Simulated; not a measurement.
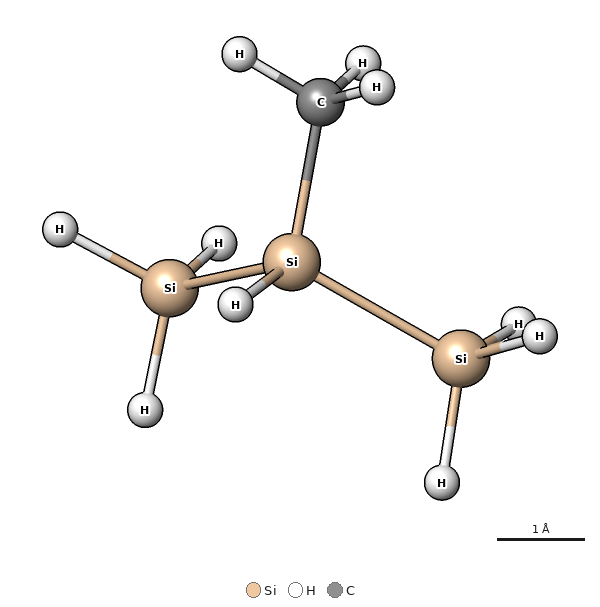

**Figure 1.** The input geometry (ball-and-stick view, seen at a tilt).

CH10Si3: molecular dynamics (part 1 of 3)

CH10Si3, computed with RKS B3LYP-D4/STO-3G.

It belongs to a series of runs on one base structure; here: dynamics from the start.

## Output
```
Engine: dft, aarch64-unknown-linux-gnu
Functional definition: B3LYP
  parameter a0 = 0.2
  parameter ax = 0.72
  parameter ac = 0.81
  exchange = (1 - a0 - ax)*slater_x + ax*b88_x + a0*exact_x
  correlation = (1 - ac)*vwn_rpa_c + ac*lyp_c
554 factors; integrals over basis functions are off by at most 1.5e-5 eV
mean field evaluation 1: about -24546.4424 eV, gradient 2.0e1 eV
mean field evaluation 2: about -24547.1629 eV, gradient 1.4e1 eV
mean field evaluation 4: about -24547.8702 eV, gradient 3.5e-1 eV
mean field evaluation 8: about -24547.8163 eV, gradient 9.5e-4 eV
mean field -24547.81634924 eV, -902.1156117269 hartree, gradient 4.7e-6 eV, S^2 0.000000; 0 other end points of the search recorded, 0 dependent functions left out
the calculation of the forces begins
reference -24547.81656940 eV, -902.1156198179 hartree; 29, 29 occupied and 13, 13 virtual orbitals, 554 factors
md step     0: t =     0.00 fs  T =   650.0 K  F+E_penalty+E_count = -24548.36020999 eV  E_kin = 1.176266 eV  (19 SCF iters)
these checks for a lower state are left out or cut short: starts, cluster_reference, orbital_swaps, neighbouring_geometries, increment
554 factors; integrals over basis functions are off by at most 1.5e-5 eV
mean field evaluation 16: about -24547.7954 eV, gradient 3.5e-5 eV
mean field -24547.79542319 eV, -902.1148427090 hartree, gradient 1.4e-5 eV, S^2 0.000000; 0 other end points of the search recorded, 0 dependent functions left out
the calculation of the forces begins
reference -24547.79564306 eV, -902.1148507890 hartree; 29, 29 occupied and 13, 13 virtual orbitals, 554 factors
md step     1: t =     0.50 fs  T =   661.1 K  F+E_penalty+E_count = -24548.33985778 eV  E_kin = 1.196301 eV  (23 SCF iters, 3 dispersion substeps)
[... from here on the SCF iterations and repeated set-up lines of each step are left out, up to the last step ...]
md step     2: t =     1.00 fs  T =   663.4 K  F+E_penalty+E_count = -24548.28362288 eV  E_kin = 1.200493 eV  (23 SCF iters, 3 dispersion substeps)
md step     3: t =     1.50 fs  T =   629.5 K  F+E_penalty+E_count = -24548.20299249 eV  E_kin = 1.139218 eV  (23 SCF iters, 3 dispersion substeps)
md step     4: t =     2.00 fs  T =   600.4 K  F+E_penalty+E_count = -24548.11586188 eV  E_kin = 1.086462 eV  (23 SCF iters, 3 dispersion substeps)
md step     5: t =     2.50 fs  T =   561.6 K  F+E_penalty+E_count = -24548.03900144 eV  E_kin = 1.016316 eV  (22 SCF iters, 3 dispersion substeps)
md step     6: t =     3.00 fs  T =   563.4 K  F+E_penalty+E_count = -24547.98808160 eV  E_kin = 1.019549 eV  (23 SCF iters, 3 dispersion substeps)
md step     7: t =     3.50 fs  T =   538.9 K  F+E_penalty+E_count = -24547.96351240 eV  E_kin = 0.975269 eV  (23 SCF iters, 3 dispersion substeps)
md step     8: t =     4.00 fs  T =   536.3 K  F+E_penalty+E_count = -24547.95163499 eV  E_kin = 0.970504 eV  (23 SCF iters, 3 dispersion substeps)
md step     9: t =     4.50 fs  T =   533.7 K  F+E_penalty+E_count = -24547.93041221 eV  E_kin = 0.965757 eV  (23 SCF iters, 3 dispersion substeps)
md step    10: t =     5.00 fs  T =   533.3 K  F+E_penalty+E_count = -24547.88749370 eV  E_kin = 0.965150 eV  (23 SCF iters, 3 dispersion substeps)
md step    11: t =     5.50 fs  T =   509.0 K  F+E_penalty+E_count = -24547.82787103 eV  E_kin = 0.921102 eV  (23 SCF iters, 3 dispersion substeps)
md step    12: t =     6.00 fs  T =   469.2 K  F+E_penalty+E_count = -24547.76291815 eV  E_kin = 0.849050 eV  (23 SCF iters, 3 dispersion substeps)
md step    13: t =     6.50 fs  T =   426.8 K  F+E_penalty+E_count = -24547.70241125 eV  E_kin = 0.772351 eV  (23 SCF iters, 3 dispersion substeps)
md step    14: t =     7.00 fs  T =   445.5 K  F+E_penalty+E_count = -24547.65329151 eV  E_kin = 0.806161 eV  (23 SCF iters, 3 dispersion substeps)
md step    15: t =     7.50 fs  T =   429.2 K  F+E_penalty+E_count = -24547.62172211 eV  E_kin = 0.776673 eV  (23 SCF iters, 3 dispersion substeps)
md step    16: t =     8.00 fs  T =   418.5 K  F+E_penalty+E_count = -24547.60821585 eV  E_kin = 0.757267 eV  (21 SCF iters, 3 dispersion substeps)
md step    17: t =     8.50 fs  T =   440.7 K  F+E_penalty+E_count = -24547.60742755 eV  E_kin = 0.797449 eV  (23 SCF iters, 3 dispersion substeps)
md step    18: t =     9.00 fs  T =   468.6 K  F+E_penalty+E_count = -24547.61453485 eV  E_kin = 0.847960 eV  (23 SCF iters, 3 dispersion substeps)
md step    19: t =     9.50 fs  T =   480.0 K  F+E_penalty+E_count = -24547.62570695 eV  E_kin = 0.868543 eV  (23 SCF iters, 3 dispersion substeps)
md step    20: t =    10.00 fs  T =   508.5 K  F+E_penalty+E_count = -24547.63380205 eV  E_kin = 0.920268 eV  (23 SCF iters, 3 dispersion substeps)
md step    21: t =    10.50 fs  T =   512.3 K  F+E_penalty+E_count = -24547.63641115 eV  E_kin = 0.927064 eV  (23 SCF iters, 3 dispersion substeps)
md step    22: t =    11.00 fs  T =   508.4 K  F+E_penalty+E_count = -24547.63641546 eV  E_kin = 0.919946 eV  (23 SCF iters, 3 dispersion substeps)
md step    23: t =    11.50 fs  T =   530.1 K  F+E_penalty+E_count = -24547.64201856 eV  E_kin = 0.959245 eV  (23 SCF iters, 3 dispersion substeps)
md step    24: t =    12.00 fs  T =   571.3 K  F+E_penalty+E_count = -24547.65925497 eV  E_kin = 1.033888 eV  (22 SCF iters, 3 dispersion substeps)
md step    25: t =    12.50 fs  T =   541.4 K  F+E_penalty+E_count = -24547.68410493 eV  E_kin = 0.979781 eV  (22 SCF iters, 3 dispersion substeps)
md step    26: t =    13.00 fs  T =   547.0 K  F+E_penalty+E_count = -24547.70498840 eV  E_kin = 0.989922 eV  (22 SCF iters, 3 dispersion substeps)
md step    27: t =    13.50 fs  T =   598.4 K  F+E_penalty+E_count = -24547.71287463 eV  E_kin = 1.082880 eV  (22 SCF iters, 3 dispersion substeps)
md step    28: t =    14.00 fs  T =   629.8 K  F+E_penalty+E_count = -24547.69830551 eV  E_kin = 1.139792 eV  (22 SCF iters, 3 dispersion substeps)
md step    29: t =    14.50 fs  T =   629.0 K  F+E_penalty+E_count = -24547.65372517 eV  E_kin = 1.138342 eV  (23 SCF iters, 3 dispersion substeps)
md step    30: t =    15.00 fs  T =   572.8 K  F+E_penalty+E_count = -24547.58501497 eV  E_kin = 1.036559 eV  (23 SCF iters, 3 dispersion substeps)
md step    31: t =    15.50 fs  T =   550.2 K  F+E_penalty+E_count = -24547.50880896 eV  E_kin = 0.995626 eV  (22 SCF iters, 3 dispersion substeps)
md step    32: t =    16.00 fs  T =   517.0 K  F+E_penalty+E_count = -24547.43327220 eV  E_kin = 0.935585 eV  (23 SCF iters, 3 dispersion substeps)
md step    33: t =    16.50 fs  T =   507.8 K  F+E_penalty+E_count = -24547.37308159 eV  E_kin = 0.918880 eV  (23 SCF iters, 3 dispersion substeps)
md step    34: t =    17.00 fs  T =   493.0 K  F+E_penalty+E_count = -24547.33875978 eV  E_kin = 0.892220 eV  (22 SCF iters, 3 dispersion substeps)
md step    35: t =    17.50 fs  T =   466.2 K  F+E_penalty+E_count = -24547.33437183 eV  E_kin = 0.843700 eV  (21 SCF iters, 3 dispersion substeps)
md step    36: t =    18.00 fs  T =   500.8 K  F+E_penalty+E_count = -24547.35969515 eV  E_kin = 0.906305 eV  (23 SCF iters, 3 dispersion substeps)
md step    37: t =    18.50 fs  T =   483.9 K  F+E_penalty+E_count = -24547.40597318 eV  E_kin = 0.875602 eV  (23 SCF iters, 3 dispersion substeps)
md step    38: t =    19.00 fs  T =   535.4 K  F+E_penalty+E_count = -24547.45795391 eV  E_kin = 0.968929 eV  (23 SCF iters, 3 dispersion substeps)
md step    39: t =    19.50 fs  T =   575.8 K  F+E_penalty+E_count = -24547.49833649 eV  E_kin = 1.041952 eV  (23 SCF iters, 3 dispersion substeps)
md step    40: t =    20.00 fs  T =   627.0 K  F+E_penalty+E_count = -24547.51262794 eV  E_kin = 1.134636 eV  (23 SCF iters, 3 dispersion substeps)
md step    41: t =    20.50 fs  T =   613.0 K  F+E_penalty+E_count = -24547.49406079 eV  E_kin = 1.109331 eV  (23 SCF iters, 3 dispersion substeps)
md step    42: t =    21.00 fs  T =   563.8 K  F+E_penalty+E_count = -24547.44831569 eV  E_kin = 1.020331 eV  (23 SCF iters, 3 dispersion substeps)
md step    43: t =    21.50 fs  T =   535.3 K  F+E_penalty+E_count = -24547.39781045 eV  E_kin = 0.968650 eV  (23 SCF iters, 3 dispersion substeps)
md step    44: t =    22.00 fs  T =   529.3 K  F+E_penalty+E_count = -24547.36930534 eV  E_kin = 0.957766 eV  (23 SCF iters, 3 dispersion substeps)
md step    45: t =    22.50 fs  T =   533.4 K  F+E_penalty+E_count = -24547.38173575 eV  E_kin = 0.965314 eV  (23 SCF iters, 3 dispersion substeps)
md step    46: t =    23.00 fs  T =   571.8 K  F+E_penalty+E_count = -24547.43755690 eV  E_kin = 1.034663 eV  (23 SCF iters, 3 dispersion substeps)
md step    47: t =    23.50 fs  T =   667.7 K  F+E_penalty+E_count = -24547.51984055 eV  E_kin = 1.208360 eV  (23 SCF iters, 3 dispersion substeps)
md step    48: t =    24.00 fs  T =   761.3 K  F+E_penalty+E_count = -24547.59838418 eV  E_kin = 1.377655 eV  (23 SCF iters, 3 dispersion substeps)
md step    49: t =    24.50 fs  T =   831.8 K  F+E_penalty+E_count = -24547.65060646 eV  E_kin = 1.505180 eV  (23 SCF iters, 3 dispersion substeps)
md step    50: t =    25.00 fs  T =   833.2 K  F+E_penalty+E_count = -24547.67210977 eV  E_kin = 1.507725 eV  (23 SCF iters, 3 dispersion substeps)
md step    51: t =    25.50 fs  T =   784.1 K  F+E_penalty+E_count = -24547.67052849 eV  E_kin = 1.418975 eV  (23 SCF iters, 3 dispersion substeps)
md step    52: t =    26.00 fs  T =   797.8 K  F+E_penalty+E_count = -24547.65731619 eV  E_kin = 1.443663 eV  (23 SCF iters, 3 dispersion substeps)
md step    53: t =    26.50 fs  T =   818.6 K  F+E_penalty+E_count = -24547.63698071 eV  E_kin = 1.481324 eV  (23 SCF iters, 3 dispersion substeps)
md step    54: t =    27.00 fs  T =   829.1 K  F+E_penalty+E_count = -24547.61450026 eV  E_kin = 1.500447 eV  (20 SCF iters, 3 dispersion substeps)
md step    55: t =    27.50 fs  T =   786.9 K  F+E_penalty+E_count = -24547.59397010 eV  E_kin = 1.423941 eV  (22 SCF iters, 3 dispersion substeps)
md step    56: t =    28.00 fs  T =   829.3 K  F+E_penalty+E_count = -24547.57751353 eV  E_kin = 1.500755 eV  (23 SCF iters, 3 dispersion substeps)
md step    57: t =    28.50 fs  T =   808.4 K  F+E_penalty+E_count = -24547.56424307 eV  E_kin = 1.462924 eV  (23 SCF iters, 3 dispersion substeps)
md step    58: t =    29.00 fs  T =   805.7 K  F+E_penalty+E_count = -24547.55168300 eV  E_kin = 1.458065 eV  (23 SCF iters, 3 dispersion substeps)
md step    59: t =    29.50 fs  T =   773.6 K  F+E_penalty+E_count = -24547.53313128 eV  E_kin = 1.399861 eV  (23 SCF iters, 3 dispersion substeps)
md step    60: t =    30.00 fs  T =   717.1 K  F+E_penalty+E_count = -24547.50934779 eV  E_kin = 1.297758 eV  (23 SCF iters, 3 dispersion substeps)
md step    61: t =    30.50 fs  T =   673.9 K  F+E_penalty+E_count = -24547.49303680 eV  E_kin = 1.219534 eV  (23 SCF iters, 3 dispersion substeps)
md step    62: t =    31.00 fs  T =   672.2 K  F+E_penalty+E_count = -24547.48370395 eV  E_kin = 1.216402 eV  (23 SCF iters, 3 dispersion substeps)
md step    63: t =    31.50 fs  T =   675.2 K  F+E_penalty+E_count = -24547.48549110 eV  E_kin = 1.221867 eV  (23 SCF iters, 3 dispersion substeps)
md step    64: t =    32.00 fs  T =   648.8 K  F+E_penalty+E_count = -24547.49963747 eV  E_kin = 1.174180 eV  (22 SCF iters, 3 dispersion substeps)
md step    65: t =    32.50 fs  T =   627.4 K  F+E_penalty+E_count = -24547.49552651 eV  E_kin = 1.135353 eV  (22 SCF iters, 3 dispersion substeps)
md step    66: t =    33.00 fs  T =   598.9 K  F+E_penalty+E_count = -24547.44926128 eV  E_kin = 1.083875 eV  (22 SCF iters, 3 dispersion substeps)
md step    67: t =    33.50 fs  T =   584.7 K  F+E_penalty+E_count = -24547.36239906 eV  E_kin = 1.058154 eV  (22 SCF iters, 3 dispersion substeps)
md step    68: t =    34.00 fs  T =   578.0 K  F+E_penalty+E_count = -24547.25438536 eV  E_kin = 1.046023 eV  (22 SCF iters, 3 dispersion substeps)
md step    69: t =    34.50 fs  T =   511.1 K  F+E_penalty+E_count = -24547.15517192 eV  E_kin = 0.924994 eV  (23 SCF iters, 3 dispersion substeps)
md step    70: t =    35.00 fs  T =   457.6 K  F+E_penalty+E_count = -24547.10062329 eV  E_kin = 0.828065 eV  (23 SCF iters, 3 dispersion substeps)
md step    71: t =    35.50 fs  T =   504.1 K  F+E_penalty+E_count = -24547.10172631 eV  E_kin = 0.912300 eV  (23 SCF iters, 3 dispersion substeps)
md step    72: t =    36.00 fs  T =   556.5 K  F+E_penalty+E_count = -24547.15418683 eV  E_kin = 1.007048 eV  (20 SCF iters, 3 dispersion substeps)
md step    73: t =    36.50 fs  T =   622.4 K  F+E_penalty+E_count = -24547.24659197 eV  E_kin = 1.126312 eV  (24 SCF iters, 3 dispersion substeps)
md step    74: t =    37.00 fs  T =   711.5 K  F+E_penalty+E_count = -24547.35097349 eV  E_kin = 1.287587 eV  (23 SCF iters, 3 dispersion substeps)
md step    75: t =    37.50 fs  T =   732.8 K  F+E_penalty+E_count = -24547.43808357 eV  E_kin = 1.326105 eV  (23 SCF iters, 3 dispersion substeps)
md step    76: t =    38.00 fs  T =   769.0 K  F+E_penalty+E_count = -24547.48996238 eV  E_kin = 1.391636 eV  (23 SCF iters, 3 dispersion substeps)
md step    77: t =    38.50 fs  T =   742.2 K  F+E_penalty+E_count = -24547.50627619 eV  E_kin = 1.343119 eV  (23 SCF iters, 3 dispersion substeps)
md step    78: t =    39.00 fs  T =   771.3 K  F+E_penalty+E_count = -24547.49423296 eV  E_kin = 1.395694 eV  (24 SCF iters, 3 dispersion substeps)
md step    79: t =    39.50 fs  T =   706.3 K  F+E_penalty+E_count = -24547.44675001 eV  E_kin = 1.278149 eV  (23 SCF iters, 3 dispersion substeps)
md step    80: t =    40.00 fs  T =   686.6 K  F+E_penalty+E_count = -24547.37464671 eV  E_kin = 1.242409 eV  (23 SCF iters, 3 dispersion substeps)
md step    81: t =    40.50 fs  T =   622.6 K  F+E_penalty+E_count = -24547.30396980 eV  E_kin = 1.126662 eV  (24 SCF iters, 3 dispersion substeps)
md step    82: t =    41.00 fs  T =   552.9 K  F+E_penalty+E_count = -24547.26632635 eV  E_kin = 1.000553 eV  (23 SCF iters, 3 dispersion substeps)
md step    83: t =    41.50 fs  T =   592.2 K  F+E_penalty+E_count = -24547.28743087 eV  E_kin = 1.071632 eV  (23 SCF iters, 3 dispersion substeps)
md step    84: t =    42.00 fs  T =   689.2 K  F+E_penalty+E_count = -24547.35549466 eV  E_kin = 1.247221 eV  (23 SCF iters, 3 dispersion substeps)
md step    85: t =    42.50 fs  T =   734.0 K  F+E_penalty+E_count = -24547.42691202 eV  E_kin = 1.328216 eV  (23 SCF iters, 3 dispersion substeps)
md step    86: t =    43.00 fs  T =   837.6 K  F+E_penalty+E_count = -24547.46570715 eV  E_kin = 1.515833 eV  (23 SCF iters, 3 dispersion substeps)
md step    87: t =    43.50 fs  T =   818.1 K  F+E_penalty+E_count = -24547.46077752 eV  E_kin = 1.480554 eV  (23 SCF iters, 3 dispersion substeps)
md step    88: t =    44.00 fs  T =   779.8 K  F+E_penalty+E_count = -24547.42539791 eV  E_kin = 1.411171 eV  (23 SCF iters, 3 dispersion substeps)
md step    89: t =    44.50 fs  T =   788.9 K  F+E_penalty+E_count = -24547.37086307 eV  E_kin = 1.427624 eV  (23 SCF iters, 3 dispersion substeps)
md step    90: t =    45.00 fs  T =   745.3 K  F+E_penalty+E_count = -24547.30323418 eV  E_kin = 1.348635 eV  (22 SCF iters, 3 dispersion substeps)
md step    91: t =    45.50 fs  T =   749.2 K  F+E_penalty+E_count = -24547.23205357 eV  E_kin = 1.355705 eV  (23 SCF iters, 3 dispersion substeps)
md step    92: t =    46.00 fs  T =   679.7 K  F+E_penalty+E_count = -24547.15992792 eV  E_kin = 1.230055 eV  (23 SCF iters, 3 dispersion substeps)
md step    93: t =    46.50 fs  T =   595.3 K  F+E_penalty+E_count = -24547.09640810 eV  E_kin = 1.077358 eV  (23 SCF iters, 3 dispersion substeps)
md step    94: t =    47.00 fs  T =   585.1 K  F+E_penalty+E_count = -24547.06576673 eV  E_kin = 1.058781 eV  (24 SCF iters, 3 dispersion substeps)
md step    95: t =    47.50 fs  T =   619.3 K  F+E_penalty+E_count = -24547.07701811 eV  E_kin = 1.120747 eV  (23 SCF iters, 3 dispersion substeps)
md step    96: t =    48.00 fs  T =   603.8 K  F+E_penalty+E_count = -24547.11369772 eV  E_kin = 1.092635 eV  (23 SCF iters, 3 dispersion substeps)
md step    97: t =    48.50 fs  T =   626.7 K  F+E_penalty+E_count = -24547.16830062 eV  E_kin = 1.134113 eV  (23 SCF iters, 3 dispersion substeps)
md step    98: t =    49.00 fs  T =   670.2 K  F+E_penalty+E_count = -24547.22280347 eV  E_kin = 1.212890 eV  (24 SCF iters, 3 dispersion substeps)
md step    99: t =    49.50 fs  T =   623.2 K  F+E_penalty+E_count = -24547.25652337 eV  E_kin = 1.127739 eV  (24 SCF iters, 3 dispersion substeps)
md step   100: t =    50.00 fs  T =   635.6 K  F+E_penalty+E_count = -24547.27584762 eV  E_kin = 1.150280 eV  (23 SCF iters, 3 dispersion substeps)
md step   101: t =    50.50 fs  T =   615.1 K  F+E_penalty+E_count = -24547.28897988 eV  E_kin = 1.113034 eV  (23 SCF iters, 3 dispersion substeps)
md step   102: t =    51.00 fs  T =   622.6 K  F+E_penalty+E_count = -24547.30640086 eV  E_kin = 1.126592 eV  (24 SCF iters, 3 dispersion substeps)
md step   103: t =    51.50 fs  T =   629.1 K  F+E_penalty+E_count = -24547.33556153 eV  E_kin = 1.138387 eV  (23 SCF iters, 3 dispersion substeps)
md step   104: t =    52.00 fs  T =   707.0 K  F+E_penalty+E_count = -24547.36683216 eV  E_kin = 1.279404 eV  (23 SCF iters, 3 dispersion substeps)
md step   105: t =    52.50 fs  T =   709.1 K  F+E_penalty+E_count = -24547.37698059 eV  E_kin = 1.283193 eV  (23 SCF iters, 3 dispersion substeps)
md step   106: t =    53.00 fs  T =   739.6 K  F+E_penalty+E_count = -24547.36235749 eV  E_kin = 1.338429 eV  (23 SCF iters, 3 dispersion substeps)
md step   107: t =    53.50 fs  T =   700.1 K  F+E_penalty+E_count = -24547.33469269 eV  E_kin = 1.266952 eV  (22 SCF iters, 3 dispersion substeps)
md step   108: t =    54.00 fs  T =   717.5 K  F+E_penalty+E_count = -24547.31908979 eV  E_kin = 1.298370 eV  (24 SCF iters, 3 dispersion substeps)
md step   109: t =    54.50 fs  T =   712.6 K  F+E_penalty+E_count = -24547.32664691 eV  E_kin = 1.289559 eV  (22 SCF iters, 3 dispersion substeps)
md step   110: t =    55.00 fs  T =   764.1 K  F+E_penalty+E_count = -24547.37468528 eV  E_kin = 1.382736 eV  (23 SCF iters, 3 dispersion substeps)
md step   111: t =    55.50 fs  T =   792.8 K  F+E_penalty+E_count = -24547.45280455 eV  E_kin = 1.434745 eV  (23 SCF iters, 3 dispersion substeps)
md step   112: t =    56.00 fs  T =   829.2 K  F+E_penalty+E_count = -24547.51978792 eV  E_kin = 1.500499 eV  (23 SCF iters, 3 dispersion substeps)
md step   113: t =    56.50 fs  T =   839.0 K  F+E_penalty+E_count = -24547.56108838 eV  E_kin = 1.518289 eV  (23 SCF iters, 3 dispersion substeps)
md step   114: t =    57.00 fs  T =   901.5 K  F+E_penalty+E_count = -24547.57127944 eV  E_kin = 1.631391 eV  (23 SCF iters, 3 dispersion substeps)
md step   115: t =    57.50 fs  T =   863.0 K  F+E_penalty+E_count = -24547.53327687 eV  E_kin = 1.561709 eV  (23 SCF iters, 3 dispersion substeps)
md step   116: t =    58.00 fs  T =   786.0 K  F+E_penalty+E_count = -24547.46587597 eV  E_kin = 1.422442 eV  (23 SCF iters, 3 dispersion substeps)
md step   117: t =    58.50 fs  T =   702.9 K  F+E_penalty+E_count = -24547.39191363 eV  E_kin = 1.272086 eV  (23 SCF iters, 3 dispersion substeps)
md step   118: t =    59.00 fs  T =   681.5 K  F+E_penalty+E_count = -24547.33675247 eV  E_kin = 1.233299 eV  (23 SCF iters, 3 dispersion substeps)
md step   119: t =    59.50 fs  T =   662.4 K  F+E_penalty+E_count = -24547.32130233 eV  E_kin = 1.198655 eV  (24 SCF iters, 3 dispersion substeps)
md step   120: t =    60.00 fs  T =   681.1 K  F+E_penalty+E_count = -24547.35345724 eV  E_kin = 1.232543 eV  (23 SCF iters, 3 dispersion substeps)
md step   121: t =    60.50 fs  T =   729.1 K  F+E_penalty+E_count = -24547.42787608 eV  E_kin = 1.319345 eV  (23 SCF iters, 3 dispersion substeps)
md step   122: t =    61.00 fs  T =   754.0 K  F+E_penalty+E_count = -24547.51211627 eV  E_kin = 1.364492 eV  (24 SCF iters, 3 dispersion substeps)
md step   123: t =    61.50 fs  T =   734.2 K  F+E_penalty+E_count = -24547.56169166 eV  E_kin = 1.328722 eV  (23 SCF iters, 3 dispersion substeps)
md step   124: t =    62.00 fs  T =   711.2 K  F+E_penalty+E_count = -24547.55889469 eV  E_kin = 1.287025 eV  (23 SCF iters, 3 dispersion substeps)
md step   125: t =    62.50 fs  T =   687.8 K  F+E_penalty+E_count = -24547.50215139 eV  E_kin = 1.244748 eV  (23 SCF iters, 3 dispersion substeps)
md step   126: t =    63.00 fs  T =   653.2 K  F+E_penalty+E_count = -24547.41447342 eV  E_kin = 1.181987 eV  (23 SCF iters, 3 dispersion substeps)
md step   127: t =    63.50 fs  T =   636.2 K  F+E_penalty+E_count = -24547.33882077 eV  E_kin = 1.151332 eV  (23 SCF iters, 3 dispersion substeps)
md step   128: t =    64.00 fs  T =   627.3 K  F+E_penalty+E_count = -24547.31560013 eV  E_kin = 1.135238 eV  (22 SCF iters, 3 dispersion substeps)
md step   129: t =    64.50 fs  T =   642.1 K  F+E_penalty+E_count = -24547.36713503 eV  E_kin = 1.161967 eV  (20 SCF iters, 3 dispersion substeps)
md step   130: t =    65.00 fs  T =   666.1 K  F+E_penalty+E_count = -24547.45259151 eV  E_kin = 1.205315 eV  (22 SCF iters, 3 dispersion substeps)
md step   131: t =    65.50 fs  T =   713.0 K  F+E_penalty+E_count = -24547.52409060 eV  E_kin = 1.290339 eV  (23 SCF iters, 3 dispersion substeps)
md step   132: t =    66.00 fs  T =   727.5 K  F+E_penalty+E_count = -24547.55532858 eV  E_kin = 1.316540 eV  (23 SCF iters, 3 dispersion substeps)
md step   133: t =    66.50 fs  T =   775.1 K  F+E_penalty+E_count = -24547.52888593 eV  E_kin = 1.402742 eV  (24 SCF iters, 3 dispersion substeps)
md step   134: t =    67.00 fs  T =   695.1 K  F+E_penalty+E_count = -24547.45232104 eV  E_kin = 1.257886 eV  (23 SCF iters, 3 dispersion substeps)
```

Run time: the B3LYP-D4/STO-3G dynamics run behind this (14 atoms in its input) took 12 min (wall time) on one thread of Arm Neoverse V1, with a peak memory of 0.11 GiB. The command was `dft run input.yaml --threads 1 --pin off --max-ram 2048MiB --backend cpu --events-out ev --progress --plain --runs-dir out`. The host was shared, so the time is rough. The program was a development build.
